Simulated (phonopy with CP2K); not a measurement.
# How the atoms of SnCl₂ vibrate

A single layer of SnCl₂ with a hexagonal cell, 3.0 Å from its lowest to its highest nuclei, a = 4.136 Å in the plane. The arrows show how the atoms move in three of the vibrations at the zone centre; half a period later all arrows turn round. Modes computed with LDA in CP2K and phonopy by finite displacements in a 1 × 1 × 1 supercell (6 × 6 × 1 k-points for the unit cell).

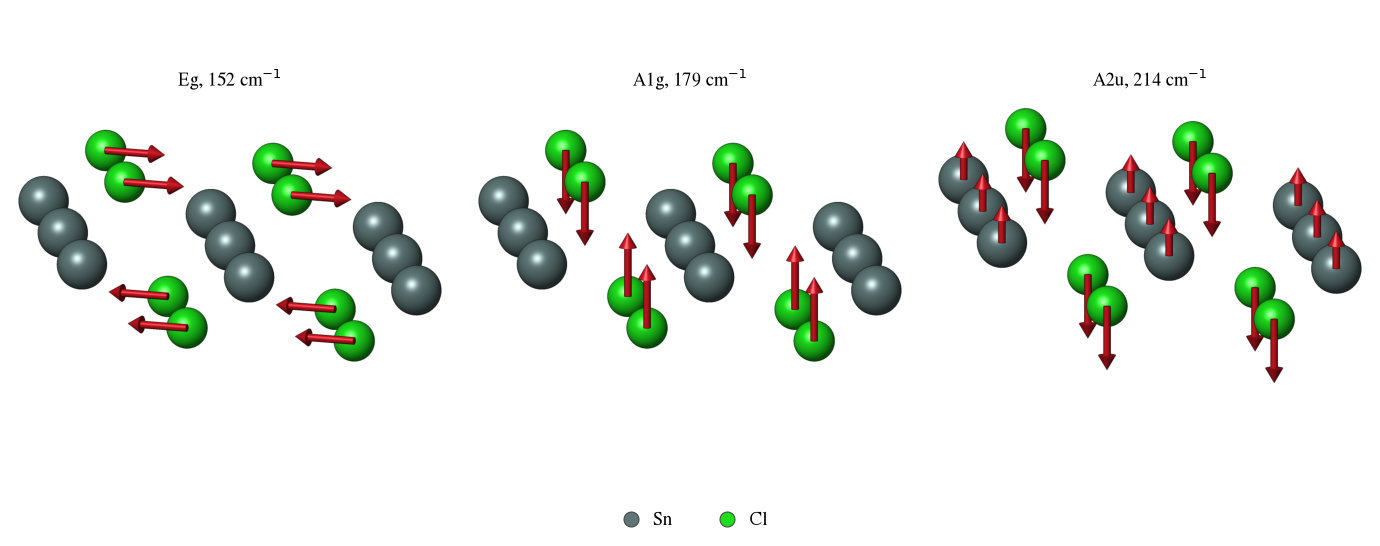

The Eg mode at 152 cm⁻¹ is twofold, so the motion can also point elsewhere; in it the Sn atom stays at rest and the Cl atoms move. The A1g mode at 179 cm⁻¹: only Cl atoms move. The A2u mode at 214 cm⁻¹: Cl has 63 % of the kinetic energy.

Run time: 1.7 min on 2 threads of Arm Neoverse V1, shared host (CP2K, forces on displaced supercells, LDA, SnCl2, 3 atoms, k-mesh 6×6×1, basis DZVP-MOLOPT-SR-GTH, supercell 1×1×1).
